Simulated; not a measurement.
Geometry relaxation, with input and output: CH14O7 (part 3 of 3)

CH14O7 (disordered cell, 22 atoms in the cell); DFT PBE-D3(BJ), scalar-relativistic, plane waves, PAW, no spin polarisation; cutoff 420 eV, 1×1×1 k-mesh, Fermi–Dirac smearing of 0.02 eV. It belongs to a series of runs on one base structure; here: start relaxed.

Geometry of the input (Å; fractional positions):
```
6.0083  0.0000  0.0000
0.0000  6.0083  0.0000
0.0000  0.0000  6.0083
O  0.3540  0.6797  0.6429
H  0.2829  0.7763  0.5351
H  0.3474  0.5337  0.5747
O  0.4930  0.9511  1.0034
H  0.4167  0.9608  0.8617
H  0.4208  0.8279  1.0782
O  0.1433  1.0438  0.1590
H  0.2330  1.0019  0.2862
H  0.1005  0.9029  0.0934
O  0.7817  0.9415  0.7058
H  0.7673  1.0968  0.6650
H  0.7797  0.8637  0.5647
O  0.4600  0.4382  1.0004
H  0.4827  0.5877  0.9444
H  0.5561  0.3471  0.9085
O  0.4740  0.1962  0.3968
H  0.4018  0.2477  0.2622
H  0.5296  0.0501  0.3578
O  0.8130  0.6000  0.1876
C  0.9289  0.5118  0.3292
H  0.9041  0.3373  0.3811
H  1.0652  0.6014  0.4137
```

Trajectory as extended XYZ, continued
```
22
Lattice="6.0083 0.0000 0.0000 0.0000 6.0083 0.0000 0.0000 0.0000 6.0083" Properties=species:S:1:pos:R:3:forces:R:3 step=7 energy=-4446.23916
O     2.2252    4.4073    3.5775   -1.7940  -0.5603   0.3042
H     1.2931    4.7811    3.6906    1.2912  -0.2163  -0.1045
H     2.0860    3.4727    3.9038    0.4429   0.8732  -0.1023
O     3.1554    5.3894    6.2086   -0.4905  -0.1697  -0.1730
H     3.1000    5.4467    5.2256    0.1263  -0.1042   0.4443
H     2.2243    5.2131    6.4670    0.3155   0.2485  -0.2431
O     0.2903    6.3123    1.0649    0.2554  -0.5623  -0.0430
H     1.0600    6.2838    1.6717   -0.1791   0.1632  -0.0298
H     0.0259    5.3740    0.8787   -0.1355   0.2474   0.0876
O     5.1215    5.5440    4.0479   -0.2165  -0.0818  -0.2890
H     5.0051    6.4631    3.7456    0.0783  -0.2059  -0.0379
H     4.4610    5.0494    3.5152    0.2314   0.2733   0.2119
O     2.6330    2.5786    5.8642    0.2673   0.0118  -0.2776
H     3.2043    3.3773    5.9008   -0.0397  -0.0806   0.2178
H     3.2509    1.8776    5.5884   -0.2138   0.0777   0.0375
O     2.7663    1.2512    2.3389    0.0553  -0.0055  -0.0523
H     2.6339    1.8771    1.5838   -0.0025   0.0170   0.1118
H     3.2487    0.5370    1.8756   -0.0583  -0.0036  -0.0145
O     5.2992    3.6452    0.8473    0.0484  -0.0016   0.2005
C     5.6636    2.9665    1.7904    0.2777  -0.4082  -0.0496
H     5.2785    1.9242    1.9704    0.0567   0.5672  -0.1699
H     6.4856    3.3338    2.4562   -0.3172  -0.0793  -0.0295
22
Lattice="6.0083 0.0000 0.0000 0.0000 6.0083 0.0000 0.0000 0.0000 6.0083" Properties=species:S:1:pos:R:3:forces:R:3 step=8 energy=-4446.46235
O     2.1437    4.4029    3.5329   -0.4238  -0.9601   0.6460
H     1.2902    4.8220    3.7762    0.1742   0.0738  -0.0784
H     2.1049    3.5459    4.0563    0.2324   0.8670  -0.3939
O     3.1258    5.3719    6.2042   -0.8003  -0.0582  -0.3281
H     3.1872    5.3679    5.2171    0.0890   0.0336   0.5890
H     2.1438    5.3595    6.3632    0.6596   0.1902  -0.2525
O     0.3474    6.2834    0.9985    0.6030  -0.8333   0.3955
H     1.0368    6.2772    1.7130   -0.4911   0.1614  -0.4048
H     0.0097    5.3434    0.9353   -0.0435   0.4484   0.0022
O     5.1499    5.5261    4.0082    0.0597   0.2476  -0.0461
H     5.0707    6.4440    3.6877    0.0336  -0.2213   0.0474
H     4.4741    5.0578    3.4912   -0.0918  -0.0311  -0.0981
O     2.6192    2.6033    5.8493    0.6275   0.1276  -0.2427
H     3.2540    3.3525    6.0122   -0.3454  -0.4199   0.0207
H     3.1875    1.8618    5.5531   -0.3045   0.3432   0.1065
O     2.7856    1.2467    2.3371    0.1400  -0.1014  -0.2238
H     2.6354    1.8851    1.5954   -0.0130  -0.0338   0.1909
H     3.2227    0.5202    1.8389   -0.1296   0.1005   0.0792
O     5.2937    3.6804    0.8810    0.1108  -0.0957  -0.0172
C     5.6908    2.9394    1.7641   -0.1523  -0.0186   0.5101
H     5.2772    1.9078    1.9088    0.1893   0.3980  -0.2855
H     6.4615    3.3059    2.4893   -0.1237  -0.2179  -0.2164
22
Lattice="6.0083 0.0000 0.0000 0.0000 6.0083 0.0000 0.0000 0.0000 6.0083" Properties=species:S:1:pos:R:3:forces:R:3 step=9 energy=-4446.64368
O     2.1024    4.3646    3.5790   -0.3146  -0.7091   0.4732
H     1.2737    4.8143    3.8385    0.1211   0.0356  -0.0823
H     2.1043    3.5634    4.1766    0.1376   0.6149  -0.3110
O     3.1727    5.4291    6.2237   -0.8503   0.0313  -0.6005
H     3.3775    5.4182    5.2524    0.1614   0.0434   0.7225
H     2.1744    5.4972    6.2476    0.7218   0.0970  -0.0538
O     0.4582    6.2170    0.9397    0.4840  -0.7302   0.4190
H     1.0770    6.2320    1.7147   -0.4371   0.1197  -0.4209
H     0.0571    5.3000    0.9343    0.0221   0.4093  -0.0082
O     5.0123    5.4937    3.9259    0.0163   0.2575  -0.0094
H     4.9260    6.4268    3.6555    0.0033  -0.1862   0.0195
H     4.3457    5.0485    3.3749   -0.0916  -0.0365  -0.0657
O     2.5987    2.6541    5.8884    0.4599   0.1025  -0.1681
H     3.2443    3.3831    6.0799   -0.2866  -0.2860  -0.0267
H     3.1532    1.9047    5.5956   -0.2223   0.2469   0.0663
O     2.8122    1.2521    2.3645    0.1114  -0.0266  -0.2286
H     2.6419    1.9259    1.6592   -0.0033  -0.0978   0.2429
H     3.2055    0.5365    1.8150   -0.0862   0.0685   0.0226
O     5.3066    3.6724    0.8934    0.0388  -0.0851  -0.0015
C     5.7001    2.8920    1.7457    0.0099   0.0838   0.3158
H     5.2910    1.8613    1.8308    0.0915   0.1934  -0.1858
H     6.4771    3.2184    2.4779   -0.0842  -0.1474  -0.1200
22
Lattice="6.0083 0.0000 0.0000 0.0000 6.0083 0.0000 0.0000 0.0000 6.0083" Properties=species:S:1:pos:R:3:forces:R:3 step=10 energy=-4446.80396
O     2.0242    4.2706    3.5318   -0.2608  -0.2746   0.6862
H     1.2817    4.8227    3.8596    0.2196  -0.1228  -0.2033
H     2.1120    3.5938    4.2603    0.0165   0.3255  -0.3849
O     3.1842    5.4511    6.2616   -0.5433   0.0723  -1.0906
H     3.5522    5.4624    5.3327    0.1131   0.0628   0.8543
H     2.1995    5.5870    6.1342    0.6041  -0.0209   0.3164
O     0.5526    6.1510    0.8802    0.2750  -0.4351   0.7192
H     1.0512    6.2323    1.7376   -0.3097  -0.0038  -0.7161
H     0.0736    5.2774    0.9479    0.0958   0.2811  -0.1004
O     4.9354    5.5147    3.9066   -0.0194   0.1432   0.0511
H     4.8544    6.4365    3.6025   -0.0782  -0.0836  -0.0009
H     4.2729    5.0519    3.3620   -0.0978  -0.0373  -0.0442
O     2.5800    2.6784    5.8958    0.0406   0.0059  -0.2067
H     3.2185    3.3951    6.1002   -0.0107   0.0765   0.1106
H     3.1317    1.9389    5.5922   -0.0856   0.0369  -0.0140
O     2.8468    1.2377    2.3826    0.0354   0.1128  -0.2456
H     2.6403    1.9386    1.7146    0.0597  -0.1549   0.3149
H     3.1848    0.5326    1.7818   -0.0738   0.0070  -0.0288
O     5.2999    3.6731    0.9252   -0.0159  -0.0540  -0.0211
C     5.7087    2.8656    1.7456    0.0764   0.0680   0.1799
H     5.3240    1.8274    1.7737   -0.0128   0.0535  -0.1514
H     6.4834    3.1665    2.4844   -0.0272  -0.0603  -0.0253
22
Lattice="6.0083 0.0000 0.0000 0.0000 6.0083 0.0000 0.0000 0.0000 6.0083" Properties=species:S:1:pos:R:3:forces:R:3 step=11 energy=-4446.91254
O     1.9888    4.2304    3.5561   -0.2973  -0.0231   0.4383
H     1.2526    4.8050    3.8570    0.2340  -0.1184  -0.1914
H     2.0898    3.6074    4.3228    0.0525   0.1444  -0.1898
O     3.2317    5.4553    6.2904   -0.2830   0.2982  -1.0879
H     3.7097    5.5381    5.4106   -0.1149  -0.0990   0.8172
H     2.2695    5.6462    6.0847    0.5665  -0.2047   0.2993
O     0.6140    6.0942    0.8242    0.1374  -0.2098   0.4756
H     1.1138    6.1931    1.6697   -0.2586   0.0032  -0.3993
H     0.0989    5.2490    0.9314    0.1178   0.1547  -0.0968
O     4.8531    5.5508    3.8763   -0.1116   0.0262   0.0636
H     4.7061    6.4592    3.5535   -0.1097  -0.0879  -0.0616
H     4.1749    5.0410    3.3864    0.0061   0.0797   0.0872
O     2.5563    2.7192    5.9022   -0.0392  -0.0301  -0.0713
H     3.1966    3.4084    6.1821    0.0032   0.1701  -0.0452
H     3.1051    1.9896    5.5770   -0.0174  -0.0145  -0.0241
O     2.8822    1.2254    2.4021   -0.0293   0.1780  -0.3189
H     2.6664    1.9650    1.7818    0.0610  -0.2193   0.3468
H     3.1569    0.5327    1.7505    0.0523   0.0006  -0.0261
O     5.3039    3.6673    0.9381    0.0737  -0.1039  -0.0459
C     5.7258    2.8282    1.7208   -0.1659   0.1057   0.2564
H     5.3509    1.7866    1.6942    0.0759   0.0214  -0.1444
H     6.4650    3.1130    2.5010    0.0492  -0.0730  -0.0824
22
Lattice="6.0083 0.0000 0.0000 0.0000 6.0083 0.0000 0.0000 0.0000 6.0083" Properties=species:S:1:pos:R:3:forces:R:3 step=12 energy=-4447.00758
O     1.9728    4.2241    3.5553   -0.1685   0.0157   0.2600
H     1.2557    4.8212    3.8471    0.1309  -0.0573  -0.1315
H     2.0770    3.6210    4.3351    0.0286   0.0514  -0.0945
O     3.2856    5.4796    6.3128   -0.2546   0.1866  -0.7346
H     3.7827    5.5755    5.4501   -0.0449  -0.0655   0.5101
H     2.3283    5.6580    6.0979    0.3885  -0.1598   0.2135
O     0.6541    6.0461    0.8168    0.0814  -0.1282   0.2667
H     1.1303    6.1551    1.6679   -0.1666  -0.0116  -0.2177
H     0.1335    5.2061    0.9208    0.0622   0.0712  -0.0301
O     4.7567    5.5793    3.8738   -0.1762   0.0275   0.0115
H     4.5127    6.4529    3.5033   -0.0761  -0.1396  -0.0306
H     4.0813    4.9949    3.4620    0.0699   0.1449   0.1070
O     2.5375    2.7615    5.8874   -0.0046   0.0061  -0.0208
H     3.1488    3.4765    6.1771   -0.0157   0.0950  -0.0578
H     3.1158    2.0471    5.5780   -0.0074   0.0289  -0.0143
O     2.9205    1.2378    2.4058   -0.0106   0.1200  -0.2588
H     2.6966    2.0021    1.8265    0.0443  -0.1315   0.2755
H     3.1815    0.5677    1.7220    0.0649  -0.0210  -0.0236
O     5.3236    3.6378    0.9425    0.1200  -0.0814   0.0065
C     5.7412    2.7816    1.7099   -0.1149   0.0319   0.0228
H     5.4300    1.7233    1.5957    0.0710   0.0778  -0.0230
H     6.4459    3.0561    2.5256   -0.0209  -0.0616  -0.0364
22
Lattice="6.0083 0.0000 0.0000 0.0000 6.0083 0.0000 0.0000 0.0000 6.0083" Properties=species:S:1:pos:R:3:forces:R:3 step=13 energy=-4447.06711
O     1.9625    4.2219    3.5669   -0.0868   0.0700   0.0232
H     1.2566    4.8468    3.8145    0.0511  -0.0123  -0.0544
H     2.0420    3.6465    4.3667    0.0089  -0.0601   0.0359
O     3.3289    5.4966    6.3174   -0.1419   0.0029  -0.1046
H     3.8430    5.6133    5.4780    0.1054   0.0286   0.0021
H     2.3772    5.6439    6.0966    0.0696  -0.0245   0.1224
O     0.6898    5.9857    0.8162    0.0530   0.0031   0.0501
H     1.1192    6.1170    1.6822   -0.0169  -0.0300  -0.0639
H     0.1732    5.1458    0.9084   -0.0180  -0.0628   0.0152
O     4.6535    5.6230    3.8945   -0.3948   0.0139  -0.2615
H     4.3241    6.4491    3.4533    0.0551  -0.3875   0.1778
H     3.9903    4.9634    3.5625    0.2743   0.3842   0.1576
O     2.5237    2.8206    5.8851    0.0615  -0.0219  -0.0186
H     3.1086    3.5728    6.1445   -0.0354   0.0112   0.0099
H     3.1275    2.1280    5.5707   -0.0242   0.0789   0.0099
O     2.9725    1.2182    2.4049   -0.0184   0.2099  -0.3676
H     2.7418    2.0330    1.9047    0.0663  -0.1479   0.2570
H     3.2292    0.6037    1.6618   -0.0192  -0.0495   0.0368
O     5.3875    3.5871    0.9073    0.2890  -0.0879  -0.0892
C     5.7895    2.7219    1.6721   -0.5851   0.0960   0.4490
H     5.4838    1.6623    1.5278    0.2779   0.1501  -0.0595
H     6.3875    3.0045    2.5773    0.0289  -0.1648  -0.3282
22
Lattice="6.0083 0.0000 0.0000 0.0000 6.0083 0.0000 0.0000 0.0000 6.0083" Properties=species:S:1:pos:R:3:forces:R:3 step=14 energy=-4447.14037
O     1.8521    4.2789    3.5842   -0.0434   0.0176  -0.0308
H     1.1318    4.8743    3.8572   -0.0149  -0.0029  -0.0053
H     1.9735    3.6903    4.3714    0.0080  -0.0241   0.0294
O     3.3379    5.4985    6.3437   -0.0030  -0.0316  -0.0380
H     3.8530    5.6479    5.5060    0.0244   0.0234   0.0246
H     2.3848    5.6581    6.1410   -0.0112   0.0049   0.0496
O     0.7145    5.8906    0.8591    0.0079   0.0018   0.0645
H     1.1368    5.9572    1.7347   -0.0188  -0.0196  -0.0482
H     0.2075    5.0366    0.8876    0.0027  -0.0557   0.0110
O     4.6032    5.6540    3.9458   -0.0993  -0.0065  -0.0622
H     4.2590    6.4601    3.4914    0.0134  -0.0651   0.0015
H     3.9492    4.9904    3.6312    0.0755   0.1009   0.0298
O     2.5594    2.8927    5.8430    0.0853  -0.0357  -0.0138
H     3.0619    3.6990    6.1311   -0.0467  -0.0658  -0.0215
H     3.2380    2.2830    5.5092   -0.0238   0.1010   0.0381
O     3.0263    1.2434    2.3843    0.0296   0.0874  -0.1718
H     2.7970    2.0773    1.9296    0.0121  -0.0208   0.0779
H     3.2511    0.6376    1.6214    0.0022  -0.0041   0.0706
O     5.4756    3.4921    0.8068    0.1577  -0.1298   0.1648
C     5.7940    2.6416    1.6294   -0.1576   0.0766  -0.0585
H     5.5690    1.5711    1.4405    0.1145   0.1121   0.0481
H     6.3363    2.9306    2.5645   -0.1144  -0.0638  -0.1598
22
Lattice="6.0083 0.0000 0.0000 0.0000 6.0083 0.0000 0.0000 0.0000 6.0083" Properties=species:S:1:pos:R:3:forces:R:3 step=15 energy=-4447.14037
O     1.8521    4.2789    3.5842   -0.0432   0.0176  -0.0311
H     1.1318    4.8743    3.8572   -0.0154  -0.0027  -0.0051
H     1.9735    3.6903    4.3714    0.0080  -0.0242   0.0296
O     3.3379    5.4985    6.3437   -0.0029  -0.0317  -0.0377
H     3.8530    5.6479    5.5060    0.0244   0.0234   0.0246
H     2.3848    5.6581    6.1410   -0.0112   0.0049   0.0495
O     0.7145    5.8906    0.8591    0.0080   0.0018   0.0646
H     1.1368    5.9572    1.7347   -0.0187  -0.0197  -0.0481
H     0.2075    5.0366    0.8876    0.0027  -0.0559   0.0110
O     4.6032    5.6540    3.9458   -0.0993  -0.0065  -0.0623
H     4.2590    6.4601    3.4914    0.0133  -0.0651   0.0015
H     3.9492    4.9904    3.6312    0.0754   0.1009   0.0299
O     2.5594    2.8927    5.8430    0.0854  -0.0359  -0.0139
H     3.0619    3.6990    6.1311   -0.0466  -0.0656  -0.0214
H     3.2380    2.2830    5.5092   -0.0237   0.1011   0.0380
O     3.0263    1.2434    2.3843    0.0296   0.0874  -0.1718
H     2.7970    2.0773    1.9296    0.0121  -0.0208   0.0779
H     3.2511    0.6376    1.6214    0.0022  -0.0041   0.0705
O     5.4756    3.4921    0.8068    0.1579  -0.1303   0.1653
C     5.7940    2.6416    1.6294   -0.1578   0.0769  -0.0590
H     5.5690    1.5711    1.4405    0.1144   0.1119   0.0478
H     6.3363    2.9306    2.5645   -0.1143  -0.0637  -0.1597
```

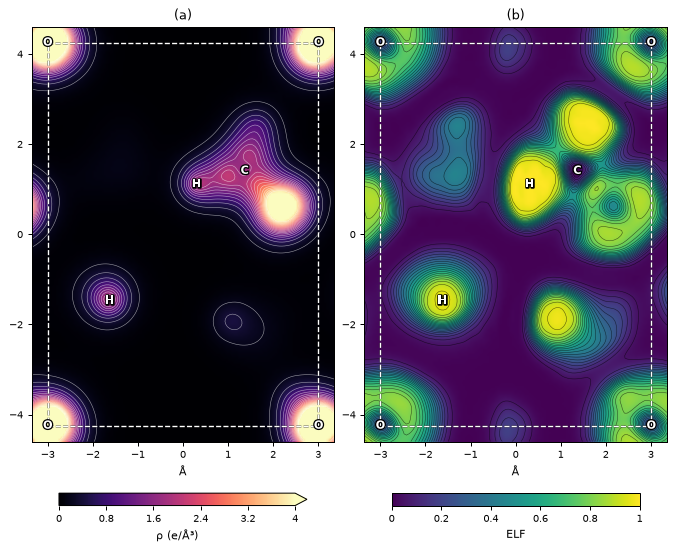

Figure 1. (a) valence pseudo-density; (b) ELF on the (101̄) plane of the calculation cell. Atoms in the plane: O, H and C. Away from the nuclei the density in this plane falls to 0.004 e/Å³ at its lowest. In a PAW calculation such maps are meaningful between the atoms, not at the nuclei.

Key numbers

```csv
quantity,value
outcome,converged
electrons treated,60
free energy,−4447.1404 eV
Fermi energy,0.072 eV
gap on the k-point mesh,3.66 eV
final volume,216.90 Å³
largest force (length of the vector) at the end,0.263 eV/Å
wall time,19 s
peak memory,0.41 GiB
```

The program warns: the exchange-correlation potential is rough where the density is thin. The k-point mesh may be coarse for a cell of this size, so the results may not be converged.

Hardware: one thread of Intel Xeon Platinum 8488C (Sapphire Rapids). The host was shared with other jobs. The program was a development build.
